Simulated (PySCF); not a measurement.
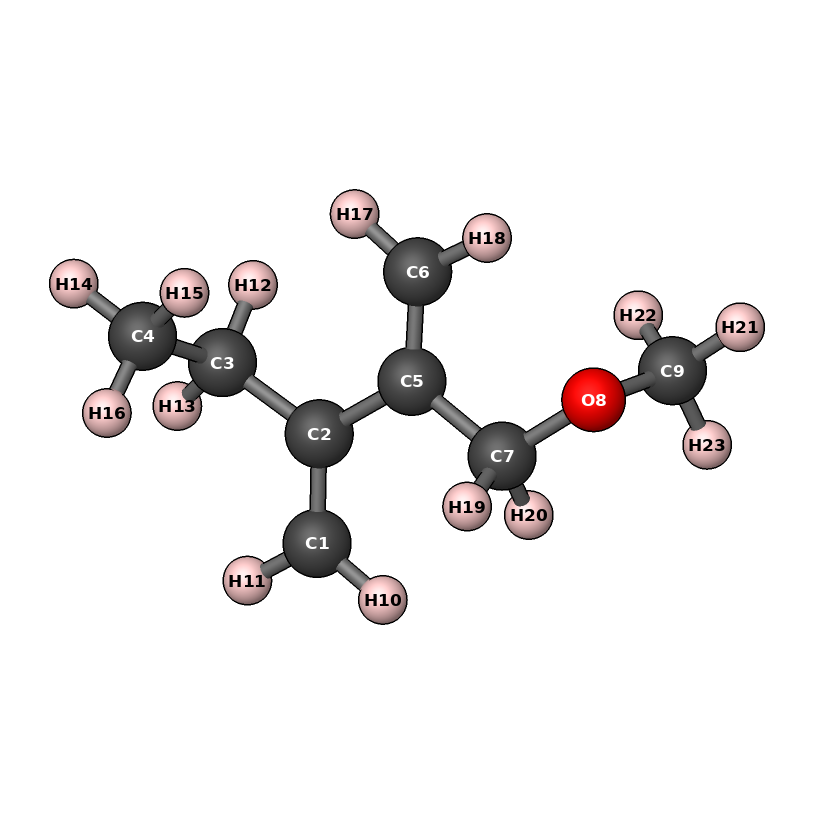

The computed structure is the end point of a PBE0-D3(BJ)/def2-SVP optimisation. No frequency run is at hand to confirm it as a minimum. Method: GIAO PBE0/pcSseg-1 NMR shielding, non-relativistic, IEF-PCM chloroform (PySCF 2.14.0). Principal shieldings σ11 ≤ σ22 ≤ σ33, span Ω = σ33 − σ11, skew κ = 3(σiso − σ22)/Ω.

Give the shielding tensors of the O atoms.

| atom | σ11 | σ22 | σ33 | σiso | Ω | κ |
| --- | --- | --- | --- | --- | --- | --- |
| O8 | 314.8 | 327.4 | 360.0 | 334.1 | 45.2 | 0.44 |

Shieldings and span in ppm.

The PBE0/pcSseg-1 NMR shielding run behind this (23 atoms in its input) took 72 s on one thread (processor not recorded).
